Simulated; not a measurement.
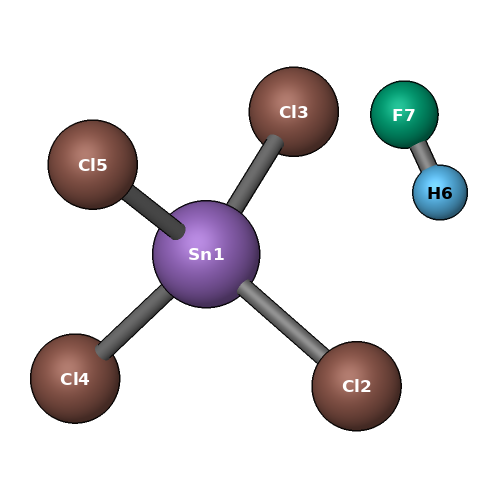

The questions are on Mulliken charges. Computed geometry: PBE0-D4/def2-TZVP optimisation. Properties computed with RKS PBE0-D4/def2-TZVP, core potentials on Sn.

### Which atom carries the highest charge (most positive or least negative)?

Sn1 (1.15 e).

### And the lowest?

F7 (−0.38 e).

Give the Mulliken charges atom by atom.

| atom | value (e) |
| --- | --- |
| Sn1 | 1.15 |
| Cl2 | −0.33 |
| Cl3 | −0.27 |
| Cl4 | −0.29 |
| Cl5 | −0.27 |
| H6 | 0.40 |
| F7 | −0.38 |

Mulliken values depend strongly on the basis set and can even reverse the polarity of a bond.

Run time: the PBE0-D4/def2-TZVP run behind this (7 atoms in its input) took 4.2 min (wall time) on 8 threads of Intel Xeon at 2.5 GHz. The host was shared, and the program was a development build.
